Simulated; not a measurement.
# Molecular dynamics of Ge$_{2}$H$_{6}$Cl$_{2}$O (part 1 of 3)

The run: molecular dynamics of Ge$_{2}$H$_{6}$Cl$_{2}$O. Method and program: RHF/def2-SVP.

It belongs to a series of runs on one base structure; here: dynamics from the highest image of the converged band. Figures and captions count atoms from 1; the log counts them from 0 in places.

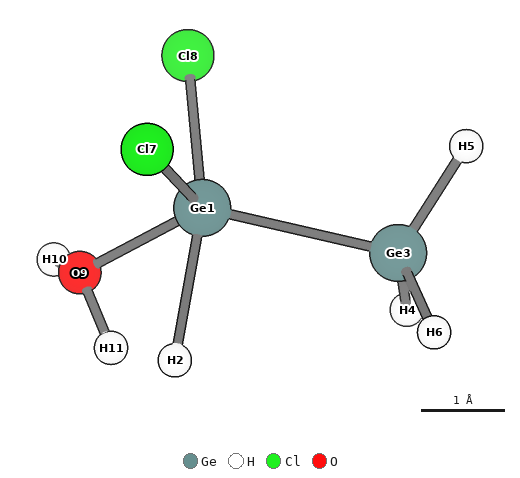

Fig. 1: The structure as given in the input (ball-and-stick view, seen at a tilt; atoms are numbered from 1 in the order of the input). Sticks mark near contacts.

### Input
```yaml
crystal:
  periodic: [false, false, false]
  atoms:
    - { symbol: Ge, position_ang: [-0.326348, 0.277216, -0.319386] }
    - { symbol: H, position_ang: [0.054342, 0.75369, 1.502314] }
    - { symbol: Ge, position_ang: [2.056697, -0.160794, -0.661899] }
    - { symbol: H, position_ang: [2.34236, -1.525648, -0.025581] }
    - { symbol: H, position_ang: [2.353204, -0.193879, -2.160587] }
    - { symbol: H, position_ang: [2.857194, 0.933313, 0.044797] }
    - { symbol: Cl, position_ang: [-1.116218, 2.22284, -0.785454] }
    - { symbol: Cl, position_ang: [-1.210018, -0.98718, -1.93626] }
    - { symbol: O, position_ang: [-1.45686, -0.548586, 0.967119] }
    - { symbol: H, position_ang: [-1.845783, -1.417851, 0.95624] }
    - { symbol: H, position_ang: [-0.750967, 0.017177, 1.661597] }
basis:
  gaussian: { orbitals: def2-SVP }
hamiltonian:
  xc: hf
md:
  timestep: 0.5
  n_steps: 200
  ensemble: nve
  temperature: 100.0
  initial_velocities: maxwell_boltzmann
  seed: 3623
```

Run on 4 threads of Arm Neoverse V1, 24 GiB of memory available, shared host.

Launch command:
```bash
dft run input.yaml --threads 4 --pin off --max-ram 5120MiB --backend cpu --events-out ev --progress --plain --runs-dir out
```

### Output
```
Engine: dft, aarch64-unknown-linux-gnu
Functional definition: HF
  exchange = exact_x
  correlation = 0
1488 factors; integrals over basis functions are off by at most 3.8e-4 eV
mean field evaluation 1: about -140059.8086 eV, gradient 3.3e1 eV
mean field evaluation 2: about -140059.8545 eV, gradient 3.3e1 eV
mean field evaluation 4: about -140062.6188 eV, gradient 3.1e0 eV
mean field evaluation 8: about -140062.6614 eV, gradient 2.7e-4 eV
mean field -140062.66144948 eV, -5147.2078703866 hartree, gradient 1.1e-5 eV, S^2 0.000000; 0 other end points of the search recorded, 0 dependent functions left out
the calculation of the forces begins
reference -140062.66144948 eV, -5147.2078703866 hartree; 56, 56 occupied and 88, 88 virtual orbitals, 1488 factors
md step     0: t =     0.00 fs  T =   100.0 K  F+E_penalty+E_count = -140062.66144948 eV  E_kin = 0.116334 eV  conserved = -140062.54511548 eV  (35 SCF iters)
these checks for a lower state are left out or cut short: starts, cluster_reference, orbital_swaps, neighbouring_geometries, increment
1488 factors; integrals over basis functions are off by at most 3.7e-4 eV
mean field evaluation 16: about -140062.6592 eV, gradient 2.2e-3 eV
mean field -140062.65922466 eV, -5147.2077886261 hartree, gradient 3.3e-5 eV, S^2 0.000000; 0 other end points of the search recorded, 0 dependent functions left out
the calculation of the forces begins
reference -140062.65922466 eV, -5147.2077886261 hartree; 56, 56 occupied and 88, 88 virtual orbitals, 1488 factors
md step     1: t =     0.50 fs  T =    98.1 K  F+E_penalty+E_count = -140062.65922466 eV  E_kin = 0.114146 eV  conserved = -140062.54507819 eV  (35 SCF iters)
[... from here on the SCF iterations and repeated set-up lines of each step are left out, up to the last step ...]
md step     2: t =     1.00 fs  T =    93.5 K  F+E_penalty+E_count = -140062.65376249 eV  E_kin = 0.108765 eV  conserved = -140062.54499728 eV  (37 SCF iters)
md step     3: t =     1.50 fs  T =    87.2 K  F+E_penalty+E_count = -140062.64631300 eV  E_kin = 0.101410 eV  conserved = -140062.54490308 eV  (36 SCF iters)
md step     4: t =     2.00 fs  T =    80.4 K  F+E_penalty+E_count = -140062.63834496 eV  E_kin = 0.093520 eV  conserved = -140062.54482524 eV  (37 SCF iters)
md step     5: t =     2.50 fs  T =    74.2 K  F+E_penalty+E_count = -140062.63108138 eV  E_kin = 0.086300 eV  conserved = -140062.54478124 eV  (36 SCF iters)
md step     6: t =     3.00 fs  T =    69.1 K  F+E_penalty+E_count = -140062.62521457 eV  E_kin = 0.080441 eV  conserved = -140062.54477372 eV  (37 SCF iters)
md step     7: t =     3.50 fs  T =    65.4 K  F+E_penalty+E_count = -140062.62087379 eV  E_kin = 0.076085 eV  conserved = -140062.54478899 eV  (36 SCF iters)
md step     8: t =     4.00 fs  T =    62.8 K  F+E_penalty+E_count = -140062.61783362 eV  E_kin = 0.073027 eV  conserved = -140062.54480659 eV  (36 SCF iters)
md step     9: t =     4.50 fs  T =    61.1 K  F+E_penalty+E_count = -140062.61583461 eV  E_kin = 0.071025 eV  conserved = -140062.54480935 eV  (36 SCF iters)
md step    10: t =     5.00 fs  T =    60.2 K  F+E_penalty+E_count = -140062.61483819 eV  E_kin = 0.070042 eV  conserved = -140062.54479637 eV  (37 SCF iters)
md step    11: t =     5.50 fs  T =    60.4 K  F+E_penalty+E_count = -140062.61503989 eV  E_kin = 0.070255 eV  conserved = -140062.54478458 eV  (36 SCF iters)
md step    12: t =     6.00 fs  T =    61.7 K  F+E_penalty+E_count = -140062.61661041 eV  E_kin = 0.071812 eV  conserved = -140062.54479813 eV  (36 SCF iters)
md step    13: t =     6.50 fs  T =    64.0 K  F+E_penalty+E_count = -140062.61933307 eV  E_kin = 0.074484 eV  conserved = -140062.54484917 eV  (36 SCF iters)
md step    14: t =     7.00 fs  T =    66.6 K  F+E_penalty+E_count = -140062.62242920 eV  E_kin = 0.077505 eV  conserved = -140062.54492463 eV  (35 SCF iters)
md step    15: t =     7.50 fs  T =    68.6 K  F+E_penalty+E_count = -140062.62476447 eV  E_kin = 0.079773 eV  conserved = -140062.54499113 eV  (35 SCF iters)
md step    16: t =     8.00 fs  T =    69.1 K  F+E_penalty+E_count = -140062.62536158 eV  E_kin = 0.080347 eV  conserved = -140062.54501470 eV  (35 SCF iters)
md step    17: t =     8.50 fs  T =    67.9 K  F+E_penalty+E_count = -140062.62392584 eV  E_kin = 0.078947 eV  conserved = -140062.54497897 eV  (35 SCF iters)
md step    18: t =     9.00 fs  T =    65.5 K  F+E_penalty+E_count = -140062.62109788 eV  E_kin = 0.076205 eV  conserved = -140062.54489263 eV  (35 SCF iters)
md step    19: t =     9.50 fs  T =    63.2 K  F+E_penalty+E_count = -140062.61832561 eV  E_kin = 0.073544 eV  conserved = -140062.54478185 eV  (36 SCF iters)
md step    20: t =    10.00 fs  T =    62.6 K  F+E_penalty+E_count = -140062.61745403 eV  E_kin = 0.072776 eV  conserved = -140062.54467791 eV  (35 SCF iters)
md step    21: t =    10.50 fs  T =    65.0 K  F+E_penalty+E_count = -140062.62022591 eV  E_kin = 0.075620 eV  conserved = -140062.54460599 eV  (35 SCF iters)
md step    22: t =    11.00 fs  T =    71.6 K  F+E_penalty+E_count = -140062.62787828 eV  E_kin = 0.083301 eV  conserved = -140062.54457774 eV  (35 SCF iters)
md step    23: t =    11.50 fs  T =    82.8 K  F+E_penalty+E_count = -140062.64095469 eV  E_kin = 0.096366 eV  conserved = -140062.54458869 eV  (35 SCF iters)
md step    24: t =    12.00 fs  T =    98.6 K  F+E_penalty+E_count = -140062.65936953 eV  E_kin = 0.114747 eV  conserved = -140062.54462275 eV  (35 SCF iters)
md step    25: t =    12.50 fs  T =   118.6 K  F+E_penalty+E_count = -140062.68266303 eV  E_kin = 0.138002 eV  conserved = -140062.54466054 eV  (35 SCF iters)
md step    26: t =    13.00 fs  T =   142.4 K  F+E_penalty+E_count = -140062.71030474 eV  E_kin = 0.165613 eV  conserved = -140062.54469150 eV  (35 SCF iters)
md step    27: t =    13.50 fs  T =   169.5 K  F+E_penalty+E_count = -140062.74186194 eV  E_kin = 0.197141 eV  conserved = -140062.54472059 eV  (35 SCF iters)
md step    28: t =    14.00 fs  T =   199.6 K  F+E_penalty+E_count = -140062.77692882 eV  E_kin = 0.232163 eV  conserved = -140062.54476556 eV  (35 SCF iters)
md step    29: t =    14.50 fs  T =   232.1 K  F+E_penalty+E_count = -140062.81488112 eV  E_kin = 0.270041 eV  conserved = -140062.54484049 eV  (34 SCF iters)
md step    30: t =    15.00 fs  T =   266.3 K  F+E_penalty+E_count = -140062.85468610 eV  E_kin = 0.309745 eV  conserved = -140062.54494100 eV  (35 SCF iters)
md step    31: t =    15.50 fs  T =   300.8 K  F+E_penalty+E_count = -140062.89496989 eV  E_kin = 0.349922 eV  conserved = -140062.54504796 eV  (35 SCF iters)
md step    32: t =    16.00 fs  T =   334.5 K  F+E_penalty+E_count = -140062.93431347 eV  E_kin = 0.389172 eV  conserved = -140062.54514142 eV  (35 SCF iters)
md step    33: t =    16.50 fs  T =   366.5 K  F+E_penalty+E_count = -140062.97155404 eV  E_kin = 0.426338 eV  conserved = -140062.54521587 eV  (35 SCF iters)
md step    34: t =    17.00 fs  T =   395.9 K  F+E_penalty+E_count = -140063.00586891 eV  E_kin = 0.460588 eV  conserved = -140062.54528140 eV  (35 SCF iters)
md step    35: t =    17.50 fs  T =   422.3 K  F+E_penalty+E_count = -140063.03661712 eV  E_kin = 0.491265 eV  conserved = -140062.54535218 eV  (35 SCF iters)
md step    36: t =    18.00 fs  T =   445.0 K  F+E_penalty+E_count = -140063.06310419 eV  E_kin = 0.517669 eV  conserved = -140062.54543494 eV  (35 SCF iters)
md step    37: t =    18.50 fs  T =   463.3 K  F+E_penalty+E_count = -140063.08446203 eV  E_kin = 0.538941 eV  conserved = -140062.54552151 eV  (35 SCF iters)
md step    38: t =    19.00 fs  T =   476.3 K  F+E_penalty+E_count = -140063.09974744 eV  E_kin = 0.554154 eV  conserved = -140062.54559375 eV  (35 SCF iters)
md step    39: t =    19.50 fs  T =   483.6 K  F+E_penalty+E_count = -140063.10821956 eV  E_kin = 0.562592 eV  conserved = -140062.54562750 eV  (35 SCF iters)
md step    40: t =    20.00 fs  T =   484.9 K  F+E_penalty+E_count = -140063.10971300 eV  E_kin = 0.564115 eV  conserved = -140062.54559832 eV  (35 SCF iters)
md step    41: t =    20.50 fs  T =   481.0 K  F+E_penalty+E_count = -140063.10501587 eV  E_kin = 0.559526 eV  conserved = -140062.54549021 eV  (35 SCF iters)
md step    42: t =    21.00 fs  T =   473.5 K  F+E_penalty+E_count = -140063.09613327 eV  E_kin = 0.550834 eV  conserved = -140062.54529956 eV  (35 SCF iters)
md step    43: t =    21.50 fs  T =   465.2 K  F+E_penalty+E_count = -140063.08629500 eV  E_kin = 0.541241 eV  conserved = -140062.54505378 eV  (35 SCF iters)
md step    44: t =    22.00 fs  T =   459.6 K  F+E_penalty+E_count = -140063.07951703 eV  E_kin = 0.534710 eV  conserved = -140062.54480726 eV  (35 SCF iters)
md step    45: t =    22.50 fs  T =   460.0 K  F+E_penalty+E_count = -140063.07974569 eV  E_kin = 0.535120 eV  conserved = -140062.54462571 eV  (35 SCF iters)
md step    46: t =    23.00 fs  T =   468.8 K  F+E_penalty+E_count = -140063.08987045 eV  E_kin = 0.545317 eV  conserved = -140062.54455376 eV  (35 SCF iters)
md step    47: t =    23.50 fs  T =   486.9 K  F+E_penalty+E_count = -140063.11105762 eV  E_kin = 0.566460 eV  conserved = -140062.54459784 eV  (35 SCF iters)
md step    48: t =    24.00 fs  T =   514.0 K  F+E_penalty+E_count = -140063.14266471 eV  E_kin = 0.597935 eV  conserved = -140062.54473017 eV  (35 SCF iters)
md step    49: t =    24.50 fs  T =   548.2 K  F+E_penalty+E_count = -140063.18265974 eV  E_kin = 0.637750 eV  conserved = -140062.54490953 eV  (35 SCF iters)
md step    50: t =    25.00 fs  T =   587.2 K  F+E_penalty+E_count = -140063.22824762 eV  E_kin = 0.683149 eV  conserved = -140062.54509841 eV  (35 SCF iters)
md step    51: t =    25.50 fs  T =   628.5 K  F+E_penalty+E_count = -140063.27644109 eV  E_kin = 0.731170 eV  conserved = -140062.54527070 eV  (35 SCF iters)
md step    52: t =    26.00 fs  T =   669.7 K  F+E_penalty+E_count = -140063.32445883 eV  E_kin = 0.779048 eV  conserved = -140062.54541119 eV  (35 SCF iters)
md step    53: t =    26.50 fs  T =   708.7 K  F+E_penalty+E_count = -140063.36994725 eV  E_kin = 0.824432 eV  conserved = -140062.54551504 eV  (35 SCF iters)
md step    54: t =    27.00 fs  T =   743.9 K  F+E_penalty+E_count = -140063.41105048 eV  E_kin = 0.865465 eV  conserved = -140062.54558561 eV  (35 SCF iters)
md step    55: t =    27.50 fs  T =   774.3 K  F+E_penalty+E_count = -140063.44637311 eV  E_kin = 0.900743 eV  conserved = -140062.54563047 eV  (35 SCF iters)
md step    56: t =    28.00 fs  T =   798.8 K  F+E_penalty+E_count = -140063.47491508 eV  E_kin = 0.929270 eV  conserved = -140062.54564510 eV  (35 SCF iters)
md step    57: t =    28.50 fs  T =   817.1 K  F+E_penalty+E_count = -140063.49613740 eV  E_kin = 0.950520 eV  conserved = -140062.54561768 eV  (35 SCF iters)
md step    58: t =    29.00 fs  T =   829.2 K  F+E_penalty+E_count = -140063.51020119 eV  E_kin = 0.964674 eV  conserved = -140062.54552750 eV  (35 SCF iters)
md step    59: t =    29.50 fs  T =   836.3 K  F+E_penalty+E_count = -140063.51829791 eV  E_kin = 0.972930 eV  conserved = -140062.54536787 eV  (35 SCF iters)
md step    60: t =    30.00 fs  T =   840.3 K  F+E_penalty+E_count = -140063.52274686 eV  E_kin = 0.977582 eV  conserved = -140062.54516509 eV  (35 SCF iters)
md step    61: t =    30.50 fs  T =   843.8 K  F+E_penalty+E_count = -140063.52659386 eV  E_kin = 0.981621 eV  conserved = -140062.54497311 eV  (35 SCF iters)
md step    62: t =    31.00 fs  T =   849.2 K  F+E_penalty+E_count = -140063.53279783 eV  E_kin = 0.987957 eV  conserved = -140062.54484127 eV  (35 SCF iters)
md step    63: t =    31.50 fs  T =   858.5 K  F+E_penalty+E_count = -140063.54347132 eV  E_kin = 0.998687 eV  conserved = -140062.54478394 eV  (35 SCF iters)
md step    64: t =    32.00 fs  T =   872.4 K  F+E_penalty+E_count = -140063.55963405 eV  E_kin = 1.014857 eV  conserved = -140062.54477755 eV  (35 SCF iters)
md step    65: t =    32.50 fs  T =   891.2 K  F+E_penalty+E_count = -140063.58152847 eV  E_kin = 1.036742 eV  conserved = -140062.54478598 eV  (35 SCF iters)
md step    66: t =    33.00 fs  T =   914.9 K  F+E_penalty+E_count = -140063.60913130 eV  E_kin = 1.064340 eV  conserved = -140062.54479161 eV  (35 SCF iters)
md step    67: t =    33.50 fs  T =   943.5 K  F+E_penalty+E_count = -140063.64242892 eV  E_kin = 1.097628 eV  conserved = -140062.54480100 eV  (35 SCF iters)
md step    68: t =    34.00 fs  T =   976.9 K  F+E_penalty+E_count = -140063.68130918 eV  E_kin = 1.136469 eV  conserved = -140062.54483991 eV  (35 SCF iters)
md step    69: t =    34.50 fs  T =  1014.5 K  F+E_penalty+E_count = -140063.72517168 eV  E_kin = 1.180235 eV  conserved = -140062.54493632 eV  (35 SCF iters)
md step    70: t =    35.00 fs  T =  1055.1 K  F+E_penalty+E_count = -140063.77249747 eV  E_kin = 1.227391 eV  conserved = -140062.54510692 eV  (35 SCF iters)
md step    71: t =    35.50 fs  T =  1096.2 K  F+E_penalty+E_count = -140063.82059818 eV  E_kin = 1.275250 eV  conserved = -140062.54534799 eV  (35 SCF iters)
md step    72: t =    36.00 fs  T =  1134.7 K  F+E_penalty+E_count = -140063.86570390 eV  E_kin = 1.320075 eV  conserved = -140062.54562842 eV  (35 SCF iters)
md step    73: t =    36.50 fs  T =  1167.0 K  F+E_penalty+E_count = -140063.90347033 eV  E_kin = 1.357575 eV  conserved = -140062.54589526 eV  (35 SCF iters)
md step    74: t =    37.00 fs  T =  1189.4 K  F+E_penalty+E_count = -140063.92982157 eV  E_kin = 1.383734 eV  conserved = -140062.54608755 eV  (34 SCF iters)
md step    75: t =    37.50 fs  T =  1199.7 K  F+E_penalty+E_count = -140063.94188110 eV  E_kin = 1.395715 eV  conserved = -140062.54616619 eV  (35 SCF iters)
md step    76: t =    38.00 fs  T =  1197.0 K  F+E_penalty+E_count = -140063.93861441 eV  E_kin = 1.392496 eV  conserved = -140062.54611820 eV  (35 SCF iters)
md step    77: t =    38.50 fs  T =  1182.0 K  F+E_penalty+E_count = -140063.92101228 eV  E_kin = 1.375057 eV  conserved = -140062.54595498 eV  (35 SCF iters)
md step    78: t =    39.00 fs  T =  1157.2 K  F+E_penalty+E_count = -140063.89190828 eV  E_kin = 1.346217 eV  conserved = -140062.54569081 eV  (35 SCF iters)
md step    79: t =    39.50 fs  T =  1126.4 K  F+E_penalty+E_count = -140063.85572596 eV  E_kin = 1.310388 eV  conserved = -140062.54533761 eV  (35 SCF iters)
md step    80: t =    40.00 fs  T =  1094.5 K  F+E_penalty+E_count = -140063.81823899 eV  E_kin = 1.273316 eV  conserved = -140062.54492280 eV  (35 SCF iters)
md step    81: t =    40.50 fs  T =  1067.2 K  F+E_penalty+E_count = -140063.78608142 eV  E_kin = 1.241565 eV  conserved = -140062.54451612 eV  (35 SCF iters)
md step    82: t =    41.00 fs  T =  1050.0 K  F+E_penalty+E_count = -140063.76567953 eV  E_kin = 1.221462 eV  conserved = -140062.54421717 eV  (24 SCF iters)
md step    83: t =    41.50 fs  T =  1046.7 K  F+E_penalty+E_count = -140063.76174322 eV  E_kin = 1.217628 eV  conserved = -140062.54411551 eV  (24 SCF iters)
md step    84: t =    42.00 fs  T =  1058.8 K  F+E_penalty+E_count = -140063.77593032 eV  E_kin = 1.231690 eV  conserved = -140062.54424024 eV  (24 SCF iters)
md step    85: t =    42.50 fs  T =  1084.7 K  F+E_penalty+E_count = -140063.80638249 eV  E_kin = 1.261836 eV  conserved = -140062.54454685 eV  (35 SCF iters)
md step    86: t =    43.00 fs  T =  1120.4 K  F+E_penalty+E_count = -140063.84835088 eV  E_kin = 1.303408 eV  conserved = -140062.54494253 eV  (35 SCF iters)
md step    87: t =    43.50 fs  T =  1160.7 K  F+E_penalty+E_count = -140063.89556621 eV  E_kin = 1.350238 eV  conserved = -140062.54532870 eV  (35 SCF iters)
md step    88: t =    44.00 fs  T =  1200.1 K  F+E_penalty+E_count = -140063.94176278 eV  E_kin = 1.396135 eV  conserved = -140062.54562731 eV  (35 SCF iters)
md step    89: t =    44.50 fs  T =  1234.5 K  F+E_penalty+E_count = -140063.98193504 eV  E_kin = 1.436145 eV  conserved = -140062.54579001 eV  (35 SCF iters)
md step    90: t =    45.00 fs  T =  1261.3 K  F+E_penalty+E_count = -140064.01316051 eV  E_kin = 1.467362 eV  conserved = -140062.54579847 eV  (35 SCF iters)
md step    91: t =    45.50 fs  T =  1280.2 K  F+E_penalty+E_count = -140064.03493888 eV  E_kin = 1.489270 eV  conserved = -140062.54566872 eV  (35 SCF iters)
md step    92: t =    46.00 fs  T =  1292.4 K  F+E_penalty+E_count = -140064.04896742 eV  E_kin = 1.503513 eV  conserved = -140062.54545413 eV  (35 SCF iters)
md step    93: t =    46.50 fs  T =  1300.7 K  F+E_penalty+E_count = -140064.05833401 eV  E_kin = 1.513105 eV  conserved = -140062.54522873 eV  (35 SCF iters)
md step    94: t =    47.00 fs  T =  1307.7 K  F+E_penalty+E_count = -140064.06638166 eV  E_kin = 1.521327 eV  conserved = -140062.54505492 eV  (35 SCF iters)
md step    95: t =    47.50 fs  T =  1315.9 K  F+E_penalty+E_count = -140064.07574580 eV  E_kin = 1.530792 eV  conserved = -140062.54495385 eV  (35 SCF iters)
md step    96: t =    48.00 fs  T =  1326.4 K  F+E_penalty+E_count = -140064.08799437 eV  E_kin = 1.543087 eV  conserved = -140062.54490755 eV  (35 SCF iters)
md step    97: t =    48.50 fs  T =  1340.1 K  F+E_penalty+E_count = -140064.10386382 eV  E_kin = 1.558980 eV  conserved = -140062.54488417 eV  (35 SCF iters)
md step    98: t =    49.00 fs  T =  1357.2 K  F+E_penalty+E_count = -140064.12370801 eV  E_kin = 1.578840 eV  conserved = -140062.54486775 eV  (35 SCF iters)
md step    99: t =    49.50 fs  T =  1377.8 K  F+E_penalty+E_count = -140064.14773799 eV  E_kin = 1.602872 eV  conserved = -140062.54486565 eV  (35 SCF iters)
md step   100: t =    50.00 fs  T =  1402.0 K  F+E_penalty+E_count = -140064.17591196 eV  E_kin = 1.631011 eV  conserved = -140062.54490063 eV  (35 SCF iters)
md step   101: t =    50.50 fs  T =  1429.2 K  F+E_penalty+E_count = -140064.20759623 eV  E_kin = 1.662603 eV  conserved = -140062.54499347 eV  (35 SCF iters)
md step   102: t =    51.00 fs  T =  1458.0 K  F+E_penalty+E_count = -140064.24124697 eV  E_kin = 1.696097 eV  conserved = -140062.54515002 eV  (35 SCF iters)
md step   103: t =    51.50 fs  T =  1486.2 K  F+E_penalty+E_count = -140064.27434640 eV  E_kin = 1.728999 eV  conserved = -140062.54534710 eV  (35 SCF iters)
md step   104: t =    52.00 fs  T =  1511.4 K  F+E_penalty+E_count = -140064.30378321 eV  E_kin = 1.758252 eV  conserved = -140062.54553082 eV  (35 SCF iters)
md step   105: t =    52.50 fs  T =  1531.0 K  F+E_penalty+E_count = -140064.32671005 eV  E_kin = 1.781081 eV  conserved = -140062.54562861 eV  (35 SCF iters)
```

Run time: the run behind this (11 atoms in its input) took 7.5 min of wall time on 4 threads of Arm Neoverse V1. The machine was shared, so the time is rough. The program was a development build.
